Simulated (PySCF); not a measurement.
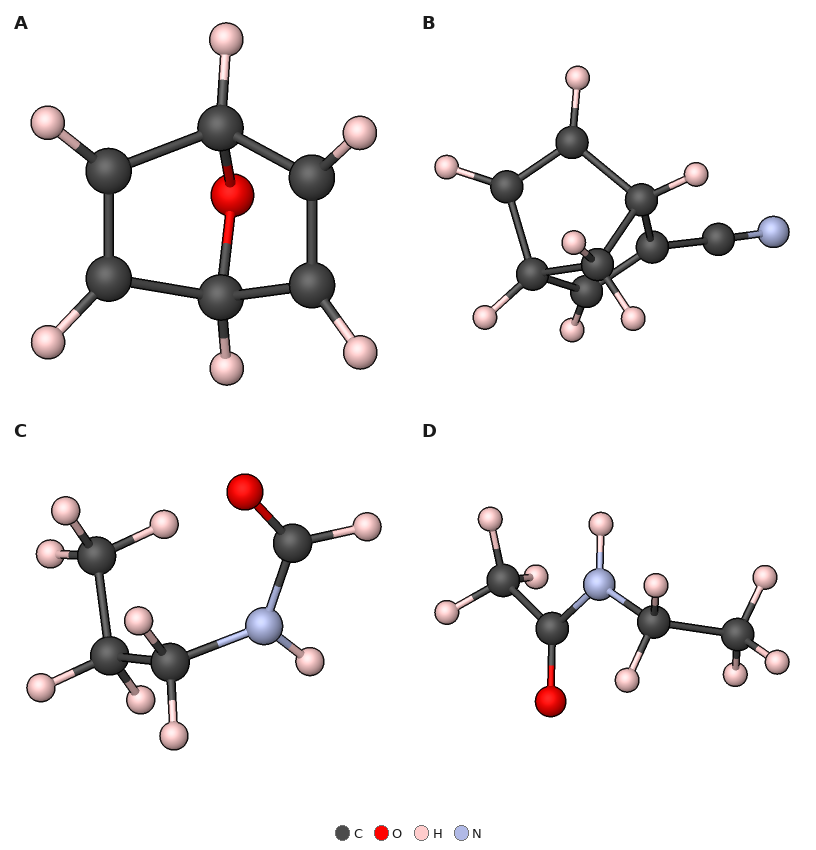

The picture comes from a calculation with PySCF.

Match each picture to its SMILES.
(1) CCCNC=O
(2) N#CC1=C[C@@H]2C=C[C@H]1C2
(3) C1=C[C@H]2C=C[C@@H]1O2
(4) CCNC(C)=O

Answer. A is (3), B is (2), C is (1), D is (4).

Time and hardware: 4 timed runs behind this (inputs of 13 to 16 atoms) took 63 to 97 s of wall time each, on one thread of various Arm Neoverse processors. The hosts were shared with other jobs, which can slow a run.
